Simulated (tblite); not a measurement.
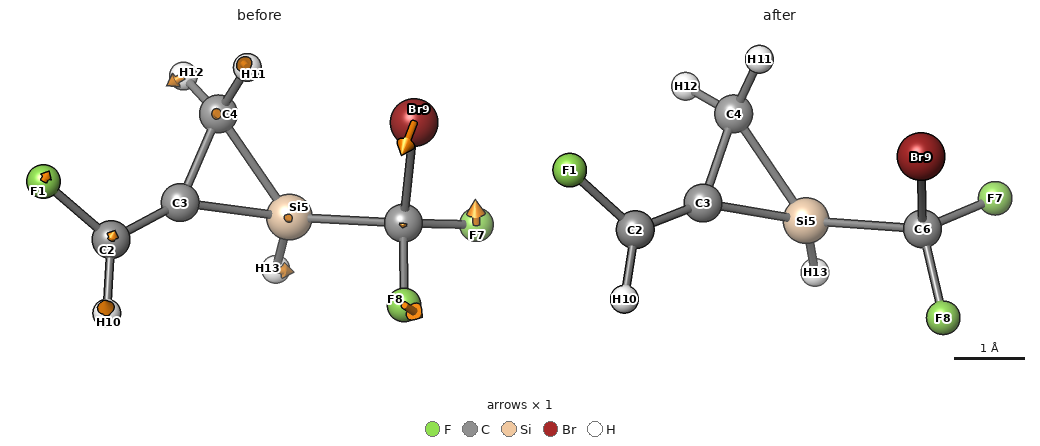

The structure of C$_{4}$H$_{4}$BrF$_{3}$Si before (left) and after (right) a relaxation, at one scale. The orange arrows give the displacements, at their true length.

A ball-and-stick model, seen at a tilt.

All numbers below come from GFN2-xTB geometry optimisation, gas phase (tblite). 

**What changed between the two?**

The atom that moves furthest after the best rigid fit is Br9 (0.68 Å). By element the largest moves are Br 0.68 Å, F 0.50 Å, H 0.35 Å, C 0.18 Å, Si 0.11 Å. Near-neighbour distances that change, for instance: Si5–C6 1.866 → 1.943 Å, C6–Br9 1.921 → 1.973 Å, C4–Si5 1.852 → 1.893 Å, C3–C4 1.481 → 1.519 Å. Among the angles between lasting bonds that change: C3–Si5–H13 112.7° → 129.8°, C6–Si5–H13 119.8° → 109.0°, F1–C2–H10 119.9° → 111.6°. Among other motions, torsion angles change about Si5–C6 by about 20°. Over 107 geometry steps the energy falls by 0.511 eV. Cost: 1.5 s on 1 thread of Arm Neoverse N1 (shared host).
